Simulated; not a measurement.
# In4SbAs3: further runs on a relaxed guess

Aim: for this structure of In4SbAs3, get its elastic tensor and repeat the electronic structure at other levels of theory.

Computed with an electronic-structure code (DFT PBE, scalar-relativistic, plane waves, PAW, unless a step names another level, unless a step's input says otherwise).

1 further run of the same task is left out (set aside as unsound or not needed).

### Step 1. The system as given

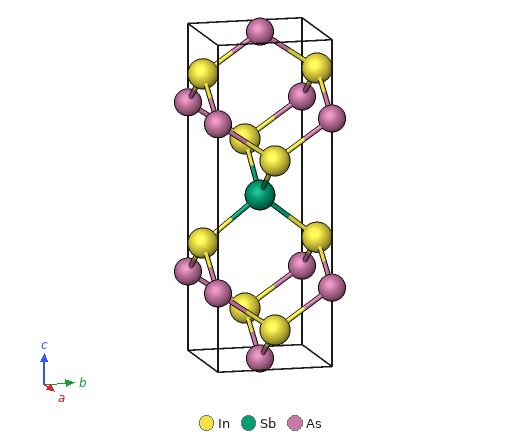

Start, viewed slightly off an axis; indium yellow, antimony teal, arsenic pink. Atoms on the faces are drawn again on the opposite ones.

Coordinates:

```cif
data_structure
_symmetry_space_group_name_H-M 'P-4m2'
_symmetry_Int_Tables_number 115
_cell_length_a 4.4565
_cell_length_b 4.4565
_cell_length_c 12.5895
_cell_angle_alpha 90.000
_cell_angle_beta 90.000
_cell_angle_gamma 90.000
_cell_volume 250.03
loop_
_atom_site_label
_atom_site_type_symbol
_atom_site_symmetry_multiplicity
_atom_site_Wyckoff_symbol
_atom_site_fract_x
_atom_site_fract_y
_atom_site_fract_z
_atom_site_occupancy
In1 In 2 g 0.50000 0.00000 0.87962 1
In2 In 2 g 0.50000 0.00000 0.36192 1
Sb1 Sb 1 c 0.50000 0.50000 0.50000 1
As1 As 2 e 0.00000 0.00000 0.24111 1
As2 As 1 b 0.50000 0.50000 0.00000 1
```

The cell was relaxed beforehand at this level, from a generated guess; it needn't be the stable form of this composition. At a tolerance of 0.05 Å it has space group P-4m2 (No. 115); it has 31.25 Å³/atom, an uncorrected energy of -0.20 eV/atom over the elements and, on its mesh, gap none (metal).

### Step 2. Elastic constants, atoms relaxed

Contents of input.yaml:

```yaml
crystal:
  lattice:
    - [4.4565026919, 0.0, 0.0]
    - [0.0, 4.4565026919, 0.0]
    - [0.0, 0.0, 12.598270297]
  atoms:
    - { symbol: In, position: [0.5, 0.0, 0.8796692699] }
    - { symbol: In, position: [0.0, 0.5, 0.1203307301] }
    - { symbol: In, position: [0.5, 0.0, 0.3617641795] }
    - { symbol: In, position: [0.0, 0.5, 0.6382358205] }
    - { symbol: Sb, position: [0.5, 0.5, 0.5] }
    - { symbol: As, position: [0.0, 0.0, 0.241088076] }
    - { symbol: As, position: [0.0, 0.0, 0.758911924] }
    - { symbol: As, position: [0.5, 0.5, 0.0] }
basis:
  ecutwfc: 420
kpoints:
  mp_grid: { grid: [8, 8, 4] }
hamiltonian:
  xc: pbe
scf:
  occupations: { method: fermi_dirac, width: 0.15 }
output:
  forces: true
  stress: true
  eigenvalues: true
elastic:
  mode: relaxed_ion
  amplitude: 0.005
  stencil: two_point
```

Launch:

```console
$ dft run input.yaml --threads 4 --pin off --max-ram 8192MiB --backend cpu --events-out ev --progress --plain --runs-dir out
```

What it wrote:

```text
Warning: RAYON_NUM_THREADS=4 ignored (pool sized by the plan → 4); use --threads N
band count auto-derived: 74 (N_el = 112.0; filled up to band 56; 68 by the electrons, moments and atoms)
Engine: dft, aarch64-unknown-linux-gnu
Pseudopotentials: kind: paw
Pseudopotential: In, paw, valence charge 13, recommended cutoff 420 eV (normal), In.paw
Pseudopotential: Sb, paw, valence charge 15, recommended cutoff 420 eV (normal), Sb.paw
Pseudopotential: As, paw, valence charge 15, recommended cutoff 420 eV (normal), As.paw
Functional definition: PBE
  parameter kappa = 0.804
  parameter beta = 0.06672455060314922
  exchange = pbe_x(kappa = kappa, mu = beta*pi^2/3)
  correlation = pbe_c(beta = beta)
Crystal: 8 atoms, lattice volume = 250.207 Å³
Basis set: ecut = 420 eV, 4963 PW (Γ), exchange–correlation on 60×60×180 points (8 copies of the dense FFT grid, shifted against one another)
Bands: 74, of which v1, the nominal top of the filled ones, is band 56 counted from 1 (55 counted from 0)
Symmetry: 8 space group operations
Space group: P-4m2 (ITA 115), of the structure as read, at distance tolerance 6.3e-5 Å
k-points: 45 of 256 (time reversal used)
Non-local potential: In, projectors of the file, l = 0: 2, l = 1: 2, l = 2: 2, l = 3: 2
Non-local potential: Sb, projectors of the file, l = 0: 2, l = 1: 2, l = 2: 2, l = 3: 2
Non-local potential: As, projectors of the file, l = 0: 2, l = 1: 2, l = 2: 3, l = 3: 1
PAW form: soft (Blöchl's): semilocal exchange-correlation on the pseudo side does not see the compensation charge
PAW one-centre angular grid: In, 590 points (default); XC on 64 Gauss nodes
PAW one-centre angular grid: Sb, 590 points (default); XC on 64 Gauss nodes
PAW one-centre angular grid: As, 590 points (default); XC on 64 Gauss nodes
Initial density: superposition of atomic densities (neutral atoms: chi_scale 0, normalization atom), corrected by the library's trained network
Initial wavefunctions: pseudopotential atomic-orbital guess
Functional: x = pbe(κ = 0.804, μ = 0.2195149727645171), c = pbe(β = 0.06672455060314922)
SCF iter   1: F=—  HF=-43445.897627 eV  |F-HF|=—  |Δ(HF+E_count)|=         —  Δρ=2.45e-3  dr2=3.47e-2  ethr=1.77e-3  ⟨swp⟩=7.5  Hψ=13638  notcnv=0  defer=25
preconditioner: auto → Resta (q_TF=auto, 2.386 Å⁻¹)  ε∞=2.9  [insulator: Δε(μ)=0.420 eV  Ē_g=14.628 eV  σ=0.150 eV  W_gap=0.59  n_scr=56 (ndim 8)  ℏωp=19.9 eV  f_vac=0.123  D(μ)=0.32/eV (n_scr^D=0)  ε∞_Penn≈2.9]
SCF iter   2: F=—  HF=-43445.884417 eV  |F-HF|=—  |Δ(HF+E_count)|=   1.32e-2  Δρ=1.15e-3  dr2=5.74e-3  ethr=3.09e-5  ⟨swp⟩=2.0  Hψ=5452  notcnv=0  defer=25
SCF iter   3: F=—  HF=-43445.883817 eV  |F-HF|=—  |Δ(HF+E_count)|=   6.00e-4  Δρ=3.97e-4  dr2=1.18e-3  ethr=5.13e-6  ⟨swp⟩=2.1  Hψ=4629  notcnv=0  defer=25
SCF iter   4: F=—  HF=-43445.884084 eV  |F-HF|=—  |Δ(HF+E_count)|=   2.67e-4  Δρ=2.15e-4  dr2=3.02e-4  ethr=1.05e-6  ⟨swp⟩=2.0  Hψ=3759  notcnv=0  defer=25
SCF iter   5: F=—  HF=-43445.884190 eV  |F-HF|=—  |Δ(HF+E_count)|=   1.07e-4  Δρ=9.24e-5  dr2=7.59e-5  ethr=2.70e-7  ⟨swp⟩=2.0  Hψ=3704  notcnv=0  defer=25
SCF iter   6: F=—  HF=-43445.884246 eV  |F-HF|=—  |Δ(HF+E_count)|=   5.51e-5  Δρ=3.00e-5  dr2=4.54e-6  ethr=6.77e-8  ⟨swp⟩=2.0  Hψ=3940  notcnv=0  defer=25
SCF iter   7: F=—  HF=-43445.884218 eV  |F-HF|=—  |Δ(HF+E_count)|=   2.77e-5  Δρ=1.17e-5  dr2=4.62e-7  ethr=4.05e-9  ⟨swp⟩=2.0  Hψ=5333  notcnv=0  defer=25
SCF iter   8: F=—  HF=-43445.884218 eV  |F-HF|=—  |Δ(HF+E_count)|=   4.40e-7  Δρ=2.90e-6  dr2=1.85e-8  ethr=4.12e-10  ⟨swp⟩=2.0  Hψ=5333  notcnv=0  defer=25
SCF iter   9: F=—  HF=-43445.884218 eV  |F-HF|=—  |Δ(HF+E_count)|=   7.86e-8  Δρ=8.36e-7  dr2=1.67e-9  ethr=1.65e-11  ⟨swp⟩=2.0  Hψ=5788  notcnv=0  defer=25
SCF iter  10: F=—  HF=-43445.884218 eV  |F-HF|=—  |Δ(HF+E_count)|=   1.68e-9  Δρ=2.47e-7  dr2=2.14e-10  ethr=1.49e-12  ⟨swp⟩=2.0  Hψ=5785  notcnv=0  defer=25
SCF iter  11: F=—  HF=-43445.884218 eV  |F-HF|=—  |Δ(HF+E_count)|=  6.26e-10  Δρ=8.77e-8  dr2=2.52e-11  ethr=1.91e-13 (applied; sched 1.00e-12)  ⟨swp⟩=2.0  Hψ=5785  notcnv=0  defer=70
SCF iter  12: F=—  HF=-43445.884218 eV  |F-HF|=—  |Δ(HF+E_count)|=  9.46e-11  Δρ=2.87e-8  dr2=3.34e-12  ethr=2.25e-14 (applied; sched 1.00e-12)  ⟨swp⟩=2.0  Hψ=4708  notcnv=0  defer=125
SCF iter  13: F=—  HF=-43445.884218 eV  |F-HF|=—  |Δ(HF+E_count)|=  7.28e-12  Δρ=8.32e-9  dr2=2.82e-13  ethr=2.98e-15 (applied; sched 1.00e-12)  ⟨swp⟩=2.0  Hψ=5745  notcnv=0  defer=125
SCF iter  14: F=-43445.884218 eV  HF=-43445.884218 eV  |F-HF|=7.28e-12  |Δ(HF+E_count)|=    0.00e0  Δρ=3.11e-9  dr2=8.06e-14  ethr=1.00e-12  ⟨swp⟩=10.5  Hψ=13000  notcnv=0
SCF 1 converged in 14 iterations: F = -43445.884218 eV  dr2 = 8.06e-14
relax step   1: F+E_penalty+E_count = -43445.88421833 eV  Δ(F+E_penalty+E_count) = +0.000e0 eV  max|allowed force component| = 7.171e-4 eV/Å  Δτ_max = 0.0000 Å  (14 SCF iters, accepted)
[... from here on, the SCF cycles and remarks between the steps are left out ...]
relax step   2: F+E_penalty+E_count = -43445.88421817 eV  Δ(F+E_penalty+E_count) = +1.604e-7 eV  max|allowed force component| = 9.311e-4 eV/Å  Δτ_max = 0.0003 Å  (13 SCF iters, rejected (line search))
relax step   3: F+E_penalty+E_count = -43445.88421844 eV  Δ(F+E_penalty+E_count) = -1.084e-7 eV  max|allowed force component| = 1.061e-5 eV/Å  Δτ_max = 0.0001 Å  (8 SCF iters, accepted)
relax step   1: F+E_penalty+E_count = -43445.88231837 eV  Δ(F+E_penalty+E_count) = +0.000e0 eV  max|allowed force component| = 3.766e-2 eV/Å  Δτ_max = 0.0000 Å  (15 SCF iters, accepted)
relax step   2: F+E_penalty+E_count = -43445.88262817 eV  Δ(F+E_penalty+E_count) = -3.098e-4 eV  max|allowed force component| = 1.265e-2 eV/Å  Δτ_max = 0.0019 Å  (11 SCF iters, accepted)
relax step   3: F+E_penalty+E_count = -43445.88265655 eV  Δ(F+E_penalty+E_count) = -2.838e-5 eV  max|allowed force component| = 5.294e-4 eV/Å  Δτ_max = 0.0010 Å  (10 SCF iters, accepted)
relax step   4: F+E_penalty+E_count = -43445.88265658 eV  Δ(F+E_penalty+E_count) = -2.836e-8 eV  max|allowed force component| = 4.342e-5 eV/Å  Δτ_max = 0.0001 Å  (8 SCF iters, accepted)
relax step   1: F+E_penalty+E_count = -43445.88234106 eV  Δ(F+E_penalty+E_count) = +0.000e0 eV  max|allowed force component| = 3.579e-2 eV/Å  Δτ_max = 0.0000 Å  (15 SCF iters, accepted)
relax step   2: F+E_penalty+E_count = -43445.88265256 eV  Δ(F+E_penalty+E_count) = -3.115e-4 eV  max|allowed force component| = 1.612e-3 eV/Å  Δτ_max = 0.0028 Å  (11 SCF iters, accepted)
relax step   3: F+E_penalty+E_count = -43445.88265287 eV  Δ(F+E_penalty+E_count) = -3.154e-7 eV  max|allowed force component| = 3.330e-4 eV/Å  Δτ_max = 0.0002 Å  (9 SCF iters, accepted)
relax step   4: F+E_penalty+E_count = -43445.88265288 eV  Δ(F+E_penalty+E_count) = -1.154e-8 eV  max|allowed force component| = 2.144e-5 eV/Å  Δτ_max = 0.0001 Å  (8 SCF iters, accepted)
relax step   1: F+E_penalty+E_count = -43445.88294481 eV  Δ(F+E_penalty+E_count) = +0.000e0 eV  max|allowed force component| = 3.643e-3 eV/Å  Δτ_max = 0.0000 Å  (13 SCF iters, accepted)
relax step   2: F+E_penalty+E_count = -43445.88294861 eV  Δ(F+E_penalty+E_count) = -3.804e-6 eV  max|allowed force component| = 2.352e-4 eV/Å  Δτ_max = 0.0007 Å  (10 SCF iters, accepted)
relax step   3: F+E_penalty+E_count = -43445.88294862 eV  Δ(F+E_penalty+E_count) = -8.004e-9 eV  max|allowed force component| = 2.581e-5 eV/Å  Δτ_max = 0.0000 Å  (7 SCF iters, accepted)
relax step   1: F+E_penalty+E_count = -43445.88296053 eV  Δ(F+E_penalty+E_count) = +0.000e0 eV  max|allowed force component| = 3.254e-3 eV/Å  Δτ_max = 0.0000 Å  (14 SCF iters, accepted)
relax step   2: F+E_penalty+E_count = -43445.88296383 eV  Δ(F+E_penalty+E_count) = -3.303e-6 eV  max|allowed force component| = 8.871e-5 eV/Å  Δτ_max = 0.0007 Å  (10 SCF iters, accepted)
relax step   3: F+E_penalty+E_count = -43445.88296383 eV  Δ(F+E_penalty+E_count) = -2.678e-9 eV  max|allowed force component| = 2.938e-6 eV/Å  Δτ_max = 0.0000 Å  (7 SCF iters, accepted)
relax step   1: F+E_penalty+E_count = -43445.88330368 eV  Δ(F+E_penalty+E_count) = +0.000e0 eV  max|allowed force component| = 3.786e-2 eV/Å  Δτ_max = 0.0000 Å  (14 SCF iters, accepted)
relax step   2: F+E_penalty+E_count = -43445.88359632 eV  Δ(F+E_penalty+E_count) = -2.926e-4 eV  max|allowed force component| = 1.249e-2 eV/Å  Δτ_max = 0.0037 Å  (11 SCF iters, accepted)
relax step   3: F+E_penalty+E_count = -43445.88362648 eV  Δ(F+E_penalty+E_count) = -3.016e-5 eV  max|allowed force component| = 1.237e-3 eV/Å  Δτ_max = 0.0013 Å  (10 SCF iters, accepted)
relax step   4: F+E_penalty+E_count = -43445.88362700 eV  Δ(F+E_penalty+E_count) = -5.146e-7 eV  max|allowed force component| = 6.801e-4 eV/Å  Δτ_max = 0.0005 Å  (9 SCF iters, accepted)
relax step   5: F+E_penalty+E_count = -43445.88362713 eV  Δ(F+E_penalty+E_count) = -1.264e-7 eV  max|allowed force component| = 9.582e-5 eV/Å  Δτ_max = 0.0003 Å  (8 SCF iters, accepted)
relax step   6: F+E_penalty+E_count = -43445.88362713 eV  Δ(F+E_penalty+E_count) = -2.241e-9 eV  max|allowed force component| = 2.293e-5 eV/Å  Δτ_max = 0.0000 Å  (6 SCF iters, accepted)
relax step   1: F+E_penalty+E_count = -43445.88330368 eV  Δ(F+E_penalty+E_count) = +0.000e0 eV  max|allowed force component| = 3.786e-2 eV/Å  Δτ_max = 0.0000 Å  (14 SCF iters, accepted)
relax step   2: F+E_penalty+E_count = -43445.88362609 eV  Δ(F+E_penalty+E_count) = -3.224e-4 eV  max|allowed force component| = 1.775e-3 eV/Å  Δτ_max = 0.0059 Å  (11 SCF iters, accepted)
relax step   3: F+E_penalty+E_count = -43445.88362700 eV  Δ(F+E_penalty+E_count) = -9.113e-7 eV  max|allowed force component| = 6.533e-4 eV/Å  Δτ_max = 0.0007 Å  (9 SCF iters, accepted)
relax step   4: F+E_penalty+E_count = -43445.88362712 eV  Δ(F+E_penalty+E_count) = -1.201e-7 eV  max|allowed force component| = 1.205e-4 eV/Å  Δτ_max = 0.0002 Å  (8 SCF iters, accepted)
relax step   5: F+E_penalty+E_count = -43445.88362713 eV  Δ(F+E_penalty+E_count) = -4.497e-9 eV  max|allowed force component| = 8.984e-6 eV/Å  Δτ_max = 0.0000 Å  (7 SCF iters, accepted)
relax step   1: F+E_penalty+E_count = -43445.88389977 eV  Δ(F+E_penalty+E_count) = +0.000e0 eV  max|allowed force component| = 1.682e-5 eV/Å  Δτ_max = 0.0000 Å  (12 SCF iters, accepted)
relax step   1: F+E_penalty+E_count = -43445.88389977 eV  Δ(F+E_penalty+E_count) = +0.000e0 eV  max|allowed force component| = 1.682e-5 eV/Å  Δτ_max = 0.0000 Å  (12 SCF iters, accepted)
iter 1 solved again at ethr=1.00e-12 eV; its pass at ethr=3.10e-3 eV (dr2=7.62e-11 eV) is discarded
SCF iter   1: F=—  HF=-43445.883902 eV  |F-HF|=—  |Δ(HF+E_count)|=         —  Δρ=3.20e-7  dr2=8.57e-11  ethr=1.00e-12  ⟨swp⟩=2.0  Hψ=18132  notcnv=0
SCF iter   2: F=—  HF=-43445.883900 eV  |F-HF|=—  |Δ(HF+E_count)|=   1.92e-6  Δρ=1.57e-7  dr2=3.34e-11  ethr=7.65e-14 (applied; sched 1.00e-12)  ⟨swp⟩=3.0  Hψ=11796  notcnv=0
SCF iter   3: F=—  HF=-43445.883900 eV  |F-HF|=—  |Δ(HF+E_count)|=  7.28e-12  Δρ=1.05e-7  dr2=1.08e-11  ethr=2.98e-14 (applied; sched 1.00e-12)  ⟨swp⟩=1.0  Hψ=4662  notcnv=0
SCF iter   4: F=—  HF=-43445.883900 eV  |F-HF|=—  |Δ(HF+E_count)|=    0.00e0  Δρ=7.73e-8  dr2=5.46e-12  ethr=9.61e-15 (applied; sched 1.00e-12)  ⟨swp⟩=1.0  Hψ=4662  notcnv=0
SCF iter   5: F=—  HF=-43445.883900 eV  |F-HF|=—  |Δ(HF+E_count)|=  1.46e-11  Δρ=4.86e-8  dr2=1.98e-12  ethr=4.87e-15 (applied; sched 1.00e-12)  ⟨swp⟩=1.1  Hψ=4666  notcnv=0
SCF iter   6: F=—  HF=-43445.883900 eV  |F-HF|=—  |Δ(HF+E_count)|=    0.00e0  Δρ=3.94e-8  dr2=1.29e-12  ethr=1.76e-15 (applied; sched 1.00e-12)  ⟨swp⟩=1.0  Hψ=4662  notcnv=0
SCF iter   7: F=—  HF=-43445.883900 eV  |F-HF|=—  |Δ(HF+E_count)|=  7.28e-12  Δρ=2.08e-8  dr2=3.68e-13  ethr=1.15e-15 (applied; sched 1.00e-12)  ⟨swp⟩=2.0  Hψ=5850  notcnv=0
SCF iter   8: F=—  HF=-43445.883900 eV  |F-HF|=—  |Δ(HF+E_count)|=    0.00e0  Δρ=1.89e-8  dr2=2.99e-13  ethr=3.29e-16 (applied; sched 1.00e-12)  ⟨swp⟩=1.0  Hψ=4663  notcnv=0
SCF iter   9: F=-43445.883900 eV  HF=-43445.883900 eV  |F-HF|=1.46e-11  |Δ(HF+E_count)|=  7.28e-12  Δρ=1.08e-8  dr2=9.81e-14  ethr=1.00e-12  ⟨swp⟩=3.0  Hψ=13569  notcnv=0
SCF 39 converged in 9 iterations: F = -43445.883900 eV  dr2 = 9.81e-14
SCF converged after 10 iterations
Free energy (F): -43445.884218 eV
Harris-Foulkes:  -43445.884218 eV  (|F-HF|=7.28e-12)
Internal energy: -43445.852648 eV  (E = F + TS)
E sigma→0 (E₀):  -43445.868433 eV
Entropy (-TS):   -0.031571 eV (-3.946 meV/atom)
Fermi energy:    7.185867 eV
--- Per-component energies (eV) ---
  E_band       = -1281.721728
  E_kinetic    = 1484.726743
  E_local      = -13487.562237  (includes V_loc(G=0)·N_el)
  E_nonlocal   = -180.382133
  E_hartree    = 6322.443689
  E_xc         = -1234.530587
  E_vxc        = -727.548684  (∫ρ·V_xc dr)
  E_paw        = -26702.851642  (= ΣΔE_a)
  E_vpaw       = -1015.842926  (= ΣTr[D̂ρ^β])
  E_aug_tail   = 0.000127  (compensation charges beyond the density's cutoff)
  E_ewald      = -9647.696609
  E_smearing   = -0.031571  (= −TS)
  E_closure    = -0.000000  (closes the sum)
  Σ components = -43445.884218   (vs F -43445.884218, Δ=0.00e0)
--- Forces (eV/Å), atoms counted from 1 ---
  atom   1  In    -0.00000000     0.00000000    -0.00000498
  atom   2  In    -0.00000000     0.00000000     0.00000498
  atom   3  In    -0.00000000     0.00000000     0.00001064
  atom   4  In    -0.00000000     0.00000000    -0.00001064
  atom   5  Sb     0.00000000     0.00000000     0.00000000
  atom   6  As     0.00000000     0.00000000    -0.00000822
  atom   7  As     0.00000000     0.00000000     0.00000822
  atom   8  As     0.00000000     0.00000000     0.00000000
  max |Σ_I F_I| component: 7.59e-18 eV/Å
--- Stress (GPa, compression-positive) ---
       -0.002169       0.000000      -0.000000
        0.000000      -0.002169       0.000000
       -0.000000       0.000000       0.000492
  P = ⅓ Tr σ = -0.0013 GPa (-0.013 kbar)
--- Band table (eV; the first three rows and the last of 45) ---
  k-point 0: bands = ["-28.1759", "-28.1759", "-28.1719", "-28.1719", "-28.1695", "-28.1695", "-28.1688", "-28.1688", "-28.1634", "-28.1634", "-28.1474", "-28.1436", "-28.1436", "-28.1412", "-28.1374", "-21.3659", "-21.3659", "-21.3554", "-21.3538", "-21.3383", "-7.6096", "-7.5528", "-7.5156", "-7.4883", "-7.4883", "-7.4736", "-7.4593", "-7.4593", "-7.4385", "-7.4385", "-7.4283", "-7.4161", "-7.4161", "-7.4133", "-7.3940", "-7.3848", "-7.3842", "-7.3794", "-7.3706", "-7.3684", "-4.4630", "-3.8993", "-3.4467", "-2.3313", "1.2904", "3.0838", "3.3133", "4.6907", "4.6907", "5.3877", "5.3877", "5.7402", "5.7402", "6.2281", "6.8294", "6.9188", "6.9188", "8.4535", "8.6148", "8.8351", "9.0413", "9.2520", "9.6525", "10.4818", "10.4818", "10.5070", "12.5492", "12.5492", "12.7433", "12.7433", "13.1599", "13.3231", "13.5904", "15.3084"]
[... 3 lines left out ...]
--- Elastic constants: 4 strain directions × 2 members + reference (group order 8) ---
  dense FFT box of the reference and of every strained cell: 30×30×90
  strains applied: 11, 33, 23, 12; error gains: componentwise 1.00 (the most a stress slope's error grows in a printed constant), spectral 1.41 (1 for all six strains in a standard setting)
  reference relaxed by the batch: 3 steps; max|allowed force component| 7.17e-4 eV/Å at the deck's positions, 1.06e-5 at the last accepted step, 1.06e-5 by the solve of record
  largest displacement 1.4e-4 Å; the constants are those of the deck's cell at these positions:
  atoms:
    - { symbol: In, position: [0.5, 0.0, 0.8796711513542892] }
    - { symbol: In, position: [-2.3633844993544178e-35, 0.5, 0.12032884864571101] }
    - { symbol: In, position: [0.5, 0.0, 0.3617575340708387] }
    - { symbol: In, position: [1.9582328708936607e-35, 0.5, 0.6382424659291615] }
    - { symbol: Sb, position: [0.5, 0.5, 0.5] }
    - { symbol: As, position: [-1.2829801567923981e-35, 0.0, 0.2410770765241336] }
    - { symbol: As, position: [-2.0257581423037868e-36, 0.0, 0.7589229234758665] }
    - { symbol: As, position: [0.5, 0.5, 0.0] }
  C = ∂σ_k/∂η_j (tension-positive GPa; Voigt order 11 22 33 23 13 12):
        79.249     20.485     34.347      0.000      0.000      0.000
        20.485     79.249     34.347      0.000      0.000      0.000
        34.350     34.350     64.336      0.000      0.000      0.000
         0.000      0.000      0.000     29.523      0.000      0.000
         0.000      0.000     -0.000      0.000     29.523      0.000
         0.000      0.000      0.000      0.000      0.000     15.519
  reference stress σ⁰ (GPa):      0.002      0.002     -0.000     -0.000      0.000     -0.000
  C* (energy form; C + prestress term) asymmetry max|C*_kj − C*_jk| = 7.932e-4 GPa — a small one proves nothing (zero by symmetry where the batch's group is 432, −43m or m−3m); a large one is finite-difference/SCF noise where every solve meets its electron count
  moduli (Voigt/Reuss/Hill, GPa): K = 44.58/44.57/44.58   G = 23.82/21.54/22.68   E = 58.18   ν = 0.282
  mechanically stable: yes (min eigenvalue of sym C = 15.52 GPa)
  strain η (Voigt 11):  stress-route row diagonal C_11 = 79.25 GPa, energy-path curvature d²(F+E_count+ΔE)/dδ²/Ω₀ = 79.25 GPa
         δ    σ_11 (GPa)             F (eV)   n_scf  n_hpsi   n_pw
    -5.000e-3      -0.3991      -43445.8826566      10   92424   4927   relax 4 steps, max|allowed force component| 4.34e-5 eV/Å
     5.000e-3       0.3934      -43445.8826529       9   87183   4963   relax 4 steps, max|allowed force component| 2.14e-5 eV/Å
  strain η (Voigt 33):  stress-route row diagonal C_33 = 64.34 GPa, energy-path curvature d²(F+E_count+ΔE)/dδ²/Ω₀ = 64.34 GPa
         δ    σ_33 (GPa)             F (eV)   n_scf  n_hpsi   n_pw
    -5.000e-3      -0.3244      -43445.8829486       7   47063   4929   relax 3 steps, max|allowed force component| 2.58e-5 eV/Å
     5.000e-3       0.3189      -43445.8829638       9   57989   4963   relax 3 steps, max|allowed force component| 2.94e-6 eV/Å
  strain η (Voigt 23):  stress-route row diagonal C_44 = 29.52 GPa, energy-path curvature d²(F+E_count+ΔE)/dδ²/Ω₀ = 29.53 GPa
         δ    σ_23 (GPa)             F (eV)   n_scf  n_hpsi   n_pw
    -5.000e-3      -0.1476      -43445.8836271       9  105068   4963   relax 6 steps, max|allowed force component| 2.29e-5 eV/Å
     5.000e-3       0.1476      -43445.8836271      10  122103   4963   relax 5 steps, max|allowed force component| 8.98e-6 eV/Å
  strain η (Voigt 12):  stress-route row diagonal C_66 = 15.52 GPa, energy-path curvature d²(F+E_count+ΔE)/dδ²/Ω₀ = 15.52 GPa
         δ    σ_12 (GPa)             F (eV)   n_scf  n_hpsi   n_pw
    -5.000e-3      -0.0776      -43445.8838998       9   73978   4963   relax 1 steps, max|allowed force component| 1.68e-5 eV/Å
     5.000e-3       0.0776      -43445.8838998       9   73940   4963   relax 1 steps, max|allowed force component| 1.68e-5 eV/Å
```

Wall time 26 min (4 threads of Arm Neoverse V1, shared host); peak memory 2 GiB.

What follows for a polycrystal (Hill averages; density 5.348 g/cm³):

| quantity | value |
| --- | --- |
| bulk modulus B | 44.6 GPa |
| shear modulus G | 22.7 GPa |
| B/G | 1.97 |
| universal anisotropy index | 0.53 |
| sound speeds v_l, v_t | 3740, 2059 m/s |
| Debye temperature Θ | 217 K |

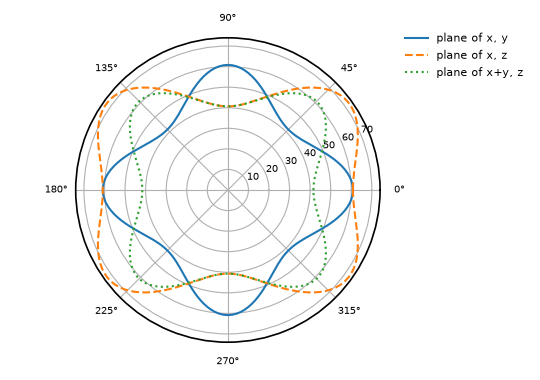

Young's modulus (GPa, as the radius) by direction in planes through the Cartesian axes; the angle runs from the first direction named to the second, and planes that repeat another are left out.

(Continued in part 2 of 2.)
